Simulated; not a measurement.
Single-point calculation, with input and output: NiSn₃

NiSn₃ (Pm-3m, 4 atoms in the cell), computed with DFT PBEsol, scalar-relativistic, plane waves, PAW, spin-polarised.

The structure was built on a prototype by a generator; it need not be a known phase. It belongs to a series of runs on one base structure; here: volume fm: 1.3 V/V0. Figures and captions count atoms from 1; the log counts them from 0 in places.

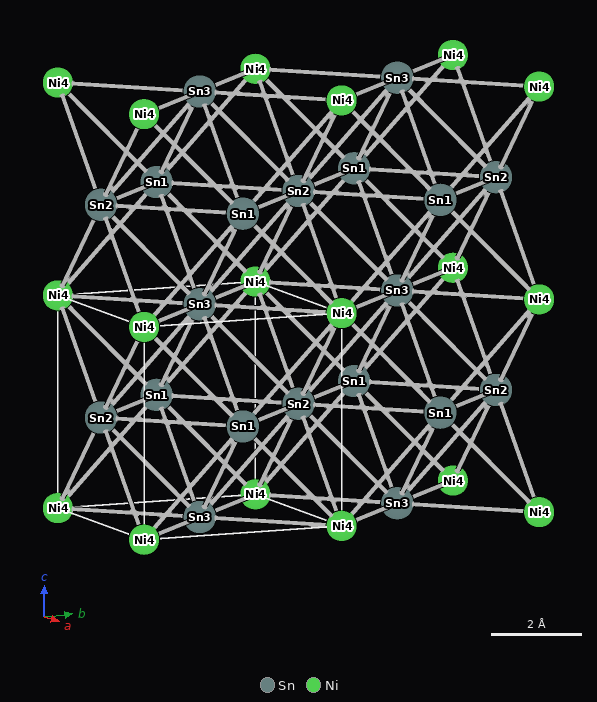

The structure (ball-and-stick view of the cell of the calculation, repeated 1 × 2 × 2, seen slightly off an axis; atoms are numbered from 1 in the order of the input). Near neighbours in the crystal (not all of them lie inside the picture): Sn has 4 Ni at 3.40 Å and 8 Sn at 3.40 Å; Ni has 12 Sn at 3.40 Å.

## Results in brief

- outcome: converged
- space group (tolerance 0.01 Å): Pm-3m (221)
- electrons treated: 60
- free energy: −23652.2185 eV
- Fermi energy: 8.796 eV
- gap on the k-point mesh: none (metallic)
- net moment of the cell: 0.00 μB
- integrated absolute moment: 0.00 μB
- pressure: −10.27 GPa
- largest force (length of the vector): under 0.001 eV/Å
- hardware: 1 thread of Arm Neoverse V2, 24 GiB of memory available, shared host
- wall time: 67 s
- peak memory: 0.59 GiB

## Notes

Warnings of the run: some starting moments were not kept. The cell is under a tension of 10.3 GPa at this level, so it is not at its equilibrium volume.

## Input file
```yaml
crystal:
  lattice:
    - [4.8116393819, 0.0, 0.0]
    - [0.0, 4.8116393819, 0.0]
    - [0.0, 0.0, 4.8116393819]
  atoms:
    - { symbol: Sn, position: [0.0, 0.5, 0.5] }
    - { symbol: Sn, position: [0.5, 0.0, 0.5] }
    - { symbol: Sn, position: [0.5, 0.5, 0.0] }
    - { symbol: Ni, position: [0.0, 0.0, 0.0], spin: 2.5 }
basis:
  ecutwfc: 420
kpoints:
  mp_grid: { grid: [10, 10, 10] }
hamiltonian:
  xc: pbesol
scf:
  occupations: { method: gaussian, width: 0.1 }
  lower_state_search: "off"
output:
  forces: true
  stress: true
  eigenvalues: true
  populations: true
  write_density: true
  write_potential: true
  elf: true
  volumetric_format: npy
magnetization:
  spin_polarized: true
```

Launched with:
```bash
dft run input.yaml --threads 1 --pin off --max-ram 2560MiB --backend cpu --events-out ev --progress --plain --runs-dir out
```

## The program's output
```
Engine: dft, aarch64-unknown-linux-gnu
Pseudopotentials: kind: paw
Pseudopotential: Sn, paw, valence charge 14, recommended cutoff 420 eV (normal), Sn.paw
Pseudopotential: Ni, paw, valence charge 18, recommended cutoff 420 eV (normal), Ni.paw
Functional definition: PBEsol
  exchange = pbesol_x
  correlation = pbesol_c
Crystal: 4 atoms, lattice volume = 111.398 Å³
Basis set: ecut = 420 eV, 2109 PW (Γ), exchange–correlation on 72×72×72 points (8 copies of the dense FFT grid, shifted against one another)
Bands: 38, of which v1, the nominal top of the filled ones, is band 30 counted from 1 (29 counted from 0)
Symmetry: 48 space group operations
Space group: Pm-3m (ITA 221), of the structure as read, at distance tolerance 4.8e-5 Å
Magnetic group: BNS 221.92 (UNI 1594), of the structure as read, at distance tolerance 4.8e-5 Å
k-points: 56 of 1000
Non-local potential: Sn, projectors of the file, l = 0: 2, l = 1: 2, l = 2: 2, l = 3: 2
Non-local potential: Ni, projectors of the file, l = 0: 3, l = 1: 2, l = 2: 3, l = 3: 1
PAW form: soft (Blöchl's): semilocal exchange-correlation on the pseudo side does not see the compensation charge
PAW frozen core: Sn, regenerated for the run's functional, and the local potential with it (the file was generated under x = pbe(κ = 0.804, μ = 0.2195149727645171), c = pbe(β = 0.06672455060314922))
PAW frozen core: Ni, regenerated for the run's functional, and the local potential with it (the file was generated under x = pbe(κ = 0.804, μ = 0.2195149727645171), c = pbe(β = 0.06672455060314922))
PAW one-centre angular grid: Sn, 590 points (default); XC on 64 Gauss nodes
PAW one-centre angular grid: Ni, 590 points (default); XC on 64 Gauss nodes
Initial density: superposition of atomic densities (chi_scale 0.1, normalization cell)
Starting moments: Σ|m| = 2.5 μB on 1 of 4 sites
Initial wavefunctions: pseudopotential atomic-orbital guess
Functional: x = pbesol(κ = 0.804, μ = 0.12345679012345678), c = pbesol(β = 0.046)
SCF iter   1: F=—  HF=-23654.146084 eV  |F-HF|=—  |Δ(HF+E_count)|=         —  Δρ=1.71e-1 (↑2.60e-2 ↓1.71e-1)  dr2=2.33e1  dr2_m=9.72e0  M=0.142 μB ∫|m|=0.267 μB  β_m=0.30  ethr=3.10e-3  ⟨swp⟩=7.5  Hψ=17762  notcnv=0
preconditioner: auto → Kerker (q_TF=auto, 2.461 Å⁻¹)  [metal: Δε(μ)=0.011 eV  Ē_g=16.615 eV  σ=0.100 eV  W_gap=0.06  n_scr=26 (ndim 8)  ℏωp=25.4 eV  f_vac=0.000  D(μ)=1.71/eV (n_scr^D=6)]
spin=Collinear: Kerker preconditioning applied to the charge; magnetization (m = ρ↑ − ρ↓) channel mixes plain (no charge-response kernel on spin).
SCF iter   2: F=—  HF=-23652.939383 eV  |F-HF|=—  |Δ(HF+E_count)|=    1.21e0  Δρ=6.80e-2 (↑6.80e-2 ↓6.40e-2)  dr2=1.32e1  dr2_m=2.34e-2  M=1.592 μB ∫|m|=1.811 μB  β_m=0.30  ethr=3.10e-3  ⟨swp⟩=3.1  Hψ=10328  notcnv=0  defer=201
SCF iter   3: F=—  HF=-23652.559952 eV  |F-HF|=—  |Δ(HF+E_count)|=   3.79e-1  Δρ=9.83e-2 (↑2.51e-2 ↓9.83e-2)  dr2=7.39e0  dr2_m=3.82e0  M=0.223 μB ∫|m|=0.430 μB  β_m=0.30  ethr=3.10e-3  ⟨swp⟩=2.2  Hψ=9269  notcnv=0  defer=176
SCF iter   4: F=—  HF=-23652.448824 eV  |F-HF|=—  |Δ(HF+E_count)|=   1.11e-1  Δρ=6.01e-2 (↑4.73e-2 ↓6.01e-2)  dr2=1.05e1  dr2_m=5.26e-2  M=1.330 μB ∫|m|=1.563 μB  β_m=1.00  ethr=3.10e-3  ⟨swp⟩=2.8  Hψ=6653  notcnv=0  defer=199
SCF iter   5: F=—  HF=-23652.036013 eV  |F-HF|=—  |Δ(HF+E_count)|=   4.13e-1  Δρ=3.06e-2 (↑3.06e-2 ↓2.96e-2)  dr2=7.08e-3  dr2_m=9.22e-1  M=0.575 μB ∫|m|=0.916 μB  β_m=0.30  ethr=3.10e-3  ⟨swp⟩=2.0  Hψ=6484  notcnv=0  defer=174
SCF iter   6: F=—  HF=-23652.099575 eV  |F-HF|=—  |Δ(HF+E_count)|=   6.36e-2  Δρ=2.68e-2 (↑2.68e-2 ↓1.47e-2)  dr2=1.45e-1  dr2_m=4.39e-1  M=0.595 μB ∫|m|=0.921 μB  β_m=0.30  ethr=1.18e-5  ⟨swp⟩=2.0  Hψ=7677  notcnv=0  defer=174
SCF iter   7: F=—  HF=-23652.129077 eV  |F-HF|=—  |Δ(HF+E_count)|=   2.95e-2  Δρ=2.98e-2 (↑1.63e-2 ↓2.98e-2)  dr2=1.79e-1  dr2_m=5.40e-1  M=0.458 μB ∫|m|=0.709 μB  β_m=0.30  ethr=1.18e-5  ⟨swp⟩=2.0  Hψ=8492  notcnv=0  defer=176
SCF iter   8: F=—  HF=-23652.152984 eV  |F-HF|=—  |Δ(HF+E_count)|=   2.39e-2  Δρ=2.22e-2 (↑1.35e-2 ↓2.22e-2)  dr2=7.75e-2  dr2_m=3.25e-1  M=0.434 μB ∫|m|=0.665 μB  β_m=0.30  ethr=1.18e-5  ⟨swp⟩=2.0  Hψ=6762  notcnv=0  defer=176
SCF iter   9: F=—  HF=-23652.174404 eV  |F-HF|=—  |Δ(HF+E_count)|=   2.14e-2  Δρ=2.08e-2 (↑1.03e-2 ↓2.08e-2)  dr2=1.18e-1  dr2_m=2.48e-1  M=0.384 μB ∫|m|=0.592 μB  β_m=0.30  ethr=1.18e-5  ⟨swp⟩=2.0  Hψ=4764  notcnv=0  defer=176
SCF iter  10: F=—  HF=-23652.183224 eV  |F-HF|=—  |Δ(HF+E_count)|=   8.82e-3  Δρ=1.51e-2 (↑9.42e-3 ↓1.51e-2)  dr2=3.95e-2  dr2_m=1.54e-1  M=0.364 μB ∫|m|=0.558 μB  β_m=0.30  ethr=1.18e-5  ⟨swp⟩=1.5  Hψ=4490  notcnv=0  defer=176
Mixer restart at iter 10: flushing history
spin-set hold released at iteration 10 (site moments contracting): the magnetisation degrees of freedom join the quasi-Newton model from the next iteration; the mixer history was flushed
SCF iter  11: F=—  HF=-23652.192673 eV  |F-HF|=—  |Δ(HF+E_count)|=   9.45e-3  Δρ=1.18e-2 (↑1.18e-2 ↓3.83e-3)  dr2=5.29e-2  dr2_m=6.23e-2  M=0.387 μB ∫|m|=0.576 μB  β_m=0.43  ethr=1.18e-5  ⟨swp⟩=2.0  Hψ=8173  notcnv=0  defer=182
SCF iter  12: F=—  HF=-23652.226678 eV  |F-HF|=—  |Δ(HF+E_count)|=   3.40e-2  Δρ=2.46e-2 (↑1.30e-3 ↓2.46e-2)  dr2=5.75e-1  dr2_m=1.61e-1  M=0.229 μB ∫|m|=0.392 μB  β_m=0.06  ethr=1.18e-5  ⟨swp⟩=2.3  Hψ=8117  notcnv=0  defer=182  recentre
SCF iter  13: F=—  HF=-23652.194308 eV  |F-HF|=—  |Δ(HF+E_count)|=   3.24e-2  Δρ=9.22e-3 (↑9.22e-3 ↓6.90e-3)  dr2=3.37e-3  dr2_m=6.62e-2  M=0.339 μB ∫|m|=0.514 μB  β_m=0.18  ethr=1.18e-5  ⟨swp⟩=2.0  Hψ=8983  notcnv=0  defer=182
SCF iter  14: F=—  HF=-23652.209990 eV  |F-HF|=—  |Δ(HF+E_count)|=   1.57e-2  Δρ=8.46e-3 (↑2.27e-3 ↓8.46e-3)  dr2=4.26e-2  dr2_m=2.93e-2  M=0.196 μB ∫|m|=0.328 μB  β_m=0.42  ethr=5.62e-6  ⟨swp⟩=2.0  Hψ=6453  notcnv=0  defer=182
SCF iter  15: F=—  HF=-23652.215056 eV  |F-HF|=—  |Δ(HF+E_count)|=   5.07e-3  Δρ=3.19e-3 (↑3.19e-3 ↓1.53e-3)  dr2=2.41e-3  dr2_m=5.66e-3  M=0.127 μB ∫|m|=0.213 μB  β_m=0.61  ethr=5.62e-6  ⟨swp⟩=2.0  Hψ=6095  notcnv=0  defer=182
SCF iter  16: F=—  HF=-23652.218649 eV  |F-HF|=—  |Δ(HF+E_count)|=   3.59e-3  Δρ=9.51e-4 (↑8.66e-4 ↓9.51e-4)  dr2=4.25e-3  dr2_m=2.57e-5  M=0.004 μB ∫|m|=0.013 μB  β_m=0.70  ethr=4.02e-6  ⟨swp⟩=2.0  Hψ=7688  notcnv=0  defer=185
SCF iter  17: F=—  HF=-23652.218462 eV  |F-HF|=—  |Δ(HF+E_count)|=   1.87e-4  Δρ=3.14e-4 (↑2.73e-4 ↓3.14e-4)  dr2=4.66e-5  dr2_m=8.43e-5  M=-0.011 μB ∫|m|=0.016 μB  β_m=0.74  ethr=4.02e-6  ⟨swp⟩=1.4  Hψ=4790  notcnv=0  defer=189
SCF iter  18: F=—  HF=-23652.218499 eV  |F-HF|=—  |Δ(HF+E_count)|=   3.66e-5  Δρ=3.62e-4 (↑1.61e-4 ↓3.62e-4)  dr2=2.66e-4  dr2_m=1.06e-5  M=0.006 μB ∫|m|=0.010 μB  β_m=0.74  ethr=7.77e-8  ⟨swp⟩=2.0  Hψ=7486  notcnv=0  defer=189
SCF iter  19: F=—  HF=-23652.218490 eV  |F-HF|=—  |Δ(HF+E_count)|=   8.46e-6  Δρ=1.53e-4 (↑1.53e-4 ↓3.40e-5)  dr2=1.57e-5  dr2_m=8.80e-6  M=0.005 μB ∫|m|=0.008 μB  β_m=0.87  ethr=7.77e-8  ⟨swp⟩=2.0  Hψ=4702  notcnv=0  defer=189
SCF iter  20: F=—  HF=-23652.218495 eV  |F-HF|=—  |Δ(HF+E_count)|=   4.66e-6  Δρ=7.76e-5 (↑7.76e-5 ↓5.23e-5)  dr2=1.87e-5  dr2_m=1.66e-7  M=0.001 μB ∫|m|=0.001 μB  β_m=0.94  ethr=2.61e-8  ⟨swp⟩=2.0  Hψ=4757  notcnv=0  defer=189
SCF iter  21: F=—  HF=-23652.218494 eV  |F-HF|=—  |Δ(HF+E_count)|=   7.29e-7  Δρ=2.42e-5 (↑2.39e-5 ↓2.42e-5)  dr2=2.47e-6  dr2_m=4.74e-10  M=-0.000 μB ∫|m|=0.000 μB  β_m=0.96  ethr=2.61e-8  ⟨swp⟩=1.0  Hψ=4063  notcnv=0  defer=189
iter 22 did not close the SCF: its close was put off for a magnetic moment that had not settled (scf_convergence_deferred on its scf_iter line)
SCF iter  22: F=-23652.218494 eV  HF=-23652.218494 eV  |F-HF|=8.96e-9  |Δ(HF+E_count)|=   1.22e-7  Δρ=1.75e-6 (↑1.75e-6 ↓1.25e-6)  dr2=9.64e-9  dr2_m=1.11e-10  M=0.000 μB ∫|m|=0.000 μB  β_m=0.98  ethr=1.67e-10  ⟨swp⟩=13.7  Hψ=28867  notcnv=0
SCF iter  23: F=-23652.218494 eV  HF=-23652.218494 eV  |F-HF|=2.07e-9  |Δ(HF+E_count)|=  3.38e-10  Δρ=7.46e-7 (↑6.92e-7 ↓7.46e-7)  dr2=2.25e-9  dr2_m=1.76e-12  M=0.000 μB ∫|m|=0.000 μB  ethr=1.61e-11  ⟨swp⟩=5.3  Hψ=20253  notcnv=0
WARN: the starting moments were not kept: the SCF closed with an absolute magnetisation of 3.2e-6 μB, where they sum to 2.5 μB in size (1 site). That is at most 0.1 of that sum. Measured as dr2_m measures the in/out step, that magnetisation stands 6.9e-12 eV from none, at or under the dr2_threshold of 1.0e-7 eV: it is no larger than a step whose dr2_m would equal this threshold. The system may hold no moment; this SCF shows only that its start led to no more than that. To try another start: raise the starting moments (crystal.atoms[].spin, magnetization.per_species, magnetization.initial_magnetization, or on a non-collinear deck that types none of these the spinor_matrix: blocks that start its atoms; where the total moment is fixed, keep their sum and leave initial_magnetization as it is; typed ones take the place of any that the run laid by itself, positive ones on a crystal's lanthanoids without a Hubbard term where scf.initial_density.shell_occupations: [] is typed) or, if the notice of its spin-set hold's release reads "site moments contracting" or "site moments show no strong build", lengthen the hold (scf.mixing.spin_hold: { on: { confirm: 4 } }). Each may lead to a state that holds a moment. A second SCF, from the converged charge density, with the starting moments and any scf.initial_density.shell_occupations laid on it anew, would have followed, and was not run: the deck does not ask for one (magnetization.retry_lost_moments is false, the default). To let it run, set magnetization.retry_lost_moments: true and run the deck again, where that key's refused combinations let it; where memory then withholds it, that run's warning says so.
SCF 1 converged in 23 iterations: F = -23652.218494 eV  dr2 = 2.25e-9
  greatest PAW one-centre occupation: 1.002 electrons in one spin orbital (limit 2), on the Ni atom at site 3 (counted from 0), in its partial waves of l = 1
```

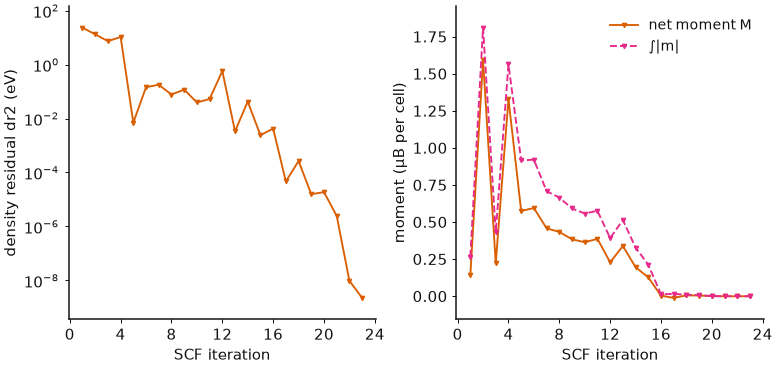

Convergence of the self-consistent field: density residual dr2 and magnetic moment against the SCF iteration. The residual falls unevenly and jumps up by a factor of two or more 4 times on the way down. The net moment goes from 0.1 to 0.0 μB per cell, with excursions between 0.0 and 1.6 on the way, and ∫|m| falls to zero.

```
SCF converged after 23 iterations
Magnetization: 0.0000 μB (30.0000 up, 30.0000 down)
Absolute magnetization: 0.0000 μB (∫|ρ↑−ρ↓|, with the PAW one-centre terms)
Spin contamination: 0.0000 ħ² per cell (⟨S²⟩ above its minimum at these occupations)
Per-site moments (μB) at R_I (Å): [(1.4212916867073883e-7, 1.4034664196708668), (1.4212916868161577e-7, 1.4034664196708668), (1.4212916872306302e-7, 1.4034664196708668), (7.552409533467359e-7, 1.4034664196708668)]
Free energy (F): -23652.218494 eV
Harris-Foulkes:  -23652.218494 eV  (|F-HF|=2.07e-9)
Internal energy: -23652.206339 eV  (E = F + TS)
E sigma→0 (E₀):  -23652.212417 eV
Entropy (-TS):   -0.012155 eV (-3.039 meV/atom)
Fermi energy:    8.795986 eV
--- Per-component energies (eV) ---
  E_band       = -748.333093
  E_kinetic    = 834.436603
  E_local      = -7487.441568  (includes V_loc(G=0)·N_el)
  E_nonlocal   = 558.016564
  E_hartree    = 3669.586093
  E_xc         = -1215.750626
  E_vxc        = -390.853663  (∫ρ·V_xc dr)
  E_paw        = -13797.179688  (= ΣΔE_a)
  E_vpaw       = -1601.660033  (= ΣTr[D̂ρ^β])
  E_aug_tail   = 0.000463  (compensation charges beyond the density's cutoff)
  E_ewald      = -6214.925988
  E_core_change = 1.051808  (= ΣΔE_core)
  E_smearing   = -0.012155  (= −TS)
  E_closure    = -0.000000  (closes the sum)
  Σ components = -23652.218494   (vs F -23652.218494, Δ=0.00e0)
--- Forces (eV/Å), atoms counted from 1 ---
  atom   1  Sn     0.00000000     0.00000000    -0.00000000
  atom   2  Sn    -0.00000000    -0.00000000    -0.00000000
  atom   3  Sn     0.00000000    -0.00000000    -0.00000000
  atom   4  Ni    -0.00000000    -0.00000000    -0.00000000
  max |Σ_I F_I| component: 6.73e-29 eV/Å
--- Stress (GPa, compression-positive) ---
      -10.270962       0.000000       0.000000
        0.000000     -10.270962       0.000000
        0.000000       0.000000     -10.270962
  P = ⅓ Tr σ = -10.2710 GPa (-102.710 kbar)
--- Band table (eV; the first three rows and the last of 112) ---
  k-point 0 ↑: bands = ["-92.8983", "-53.4776", "-53.4776", "-53.4776", "-12.6029", "-12.6029", "-12.6029", "-12.5848", "-12.5181", "-12.5181", "-12.4632", "-12.4632", "-12.4632", "-12.4570", "-12.4570", "-12.4044", "-12.3973", "-12.3973", "-12.3973", "-1.0971", "4.1665", "4.1665", "6.3383", "6.3383", "6.3383", "8.1430", "8.1430", "8.1430", "8.3166", "8.3166", "8.9174", "11.4574", "11.4574", "11.4574", "12.8988", "12.8988", "12.8988", "15.6380"]
  k-point 1 ↑: bands = ["-92.8983", "-53.4776", "-53.4776", "-53.4776", "-12.6024", "-12.5982", "-12.5982", "-12.5819", "-12.5178", "-12.5156", "-12.4638", "-12.4634", "-12.4634", "-12.4595", "-12.4570", "-12.4067", "-12.4025", "-12.4025", "-12.3973", "-1.0356", "3.7684", "4.1968", "6.3925", "6.3925", "6.6170", "8.1438", "8.1462", "8.1462", "8.2639", "8.3339", "9.1919", "11.2754", "11.3260", "11.3260", "12.4581", "12.7239", "12.7239", "15.7287"]
  k-point 2 ↑: bands = ["-92.8983", "-53.4776", "-53.4776", "-53.4776", "-12.6010", "-12.5844", "-12.5844", "-12.5736", "-12.5170", "-12.5083", "-12.4667", "-12.4651", "-12.4639", "-12.4639", "-12.4568", "-12.4171", "-12.4171", "-12.4133", "-12.3973", "-0.8529", "2.9811", "4.2808", "6.5451", "6.5451", "7.0783", "8.1122", "8.1458", "8.1670", "8.1670", "8.3600", "9.9854", "10.8361", "10.8361", "10.9093", "11.6435", "12.6435", "12.6435", "15.8799"]
  k-point 55 ↓: bands = ["-92.8983", "-53.4776", "-53.4776", "-53.4776", "-12.5550", "-12.5550", "-12.5550", "-12.5409", "-12.5409", "-12.5409", "-12.5193", "-12.4671", "-12.4671", "-12.4671", "-12.4464", "-12.4464", "-12.4073", "-12.4073", "-12.4073", "2.3338", "2.3338", "2.3338", "4.5132", "5.7651", "5.7651", "5.7651", "7.9445", "8.2564", "8.2564", "8.3581", "8.3581", "8.3581", "14.6501", "14.6501", "15.0825", "15.0825", "15.0825", "18.0903"]
--- Löwdin populations: 4 sites ---
  site symbol       q [e]    m [muB]
     0     Sn     14.0526     0.0000
     1     Sn     14.0526     0.0000
     2     Sn     14.0526     0.0000
     3     Ni     17.6197     0.0000
  spilling = 0.003709 (of n_electrons = 60.000000)
```

## File populations.tsv
```
# site	symbol	l	j	q_up	q_dn
# orbitals = lowdin
# n_electrons = 60.000000
# spilling = 0.003709
0	Sn	0_5S	-	0.878737	0.878736
0	Sn	1_5P	-	1.149399	1.149398
0	Sn	2_4D	-	4.998156	4.998156
1	Sn	0_5S	-	0.878737	0.878736
1	Sn	1_5P	-	1.149399	1.149398
1	Sn	2_4D	-	4.998156	4.998156
2	Sn	0_5S	-	0.878737	0.878736
2	Sn	1_5P	-	1.149399	1.149398
2	Sn	2_4D	-	4.998156	4.998156
3	Ni	0_3S	-	0.999164	0.999164
3	Ni	0_4S	-	0.315497	0.315498
3	Ni	1_3P	-	2.999274	2.999274
3	Ni	2_3D	-	4.495913	4.495912
```

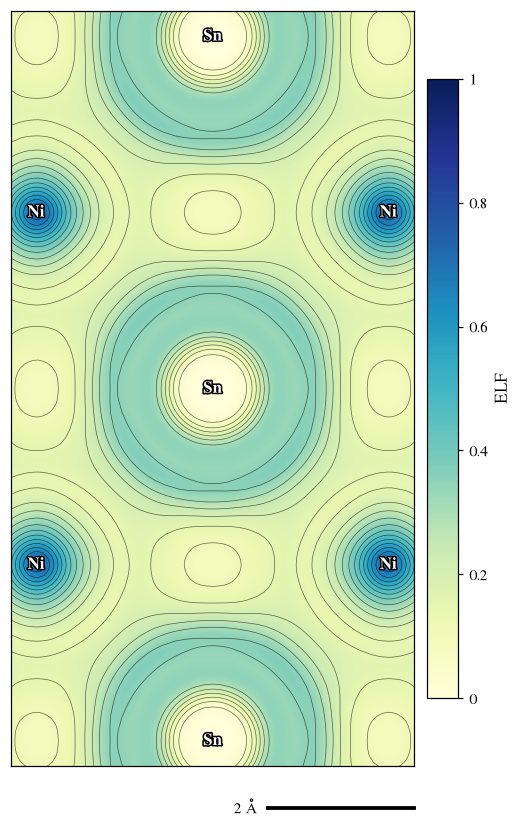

Electron localisation function on the (100) plane of the conventional cell. The strong features right at Ni lie inside the PAW spheres (semicore, d or f shells) and say nothing about bonding. The fields are those of the smooth PAW valence density.
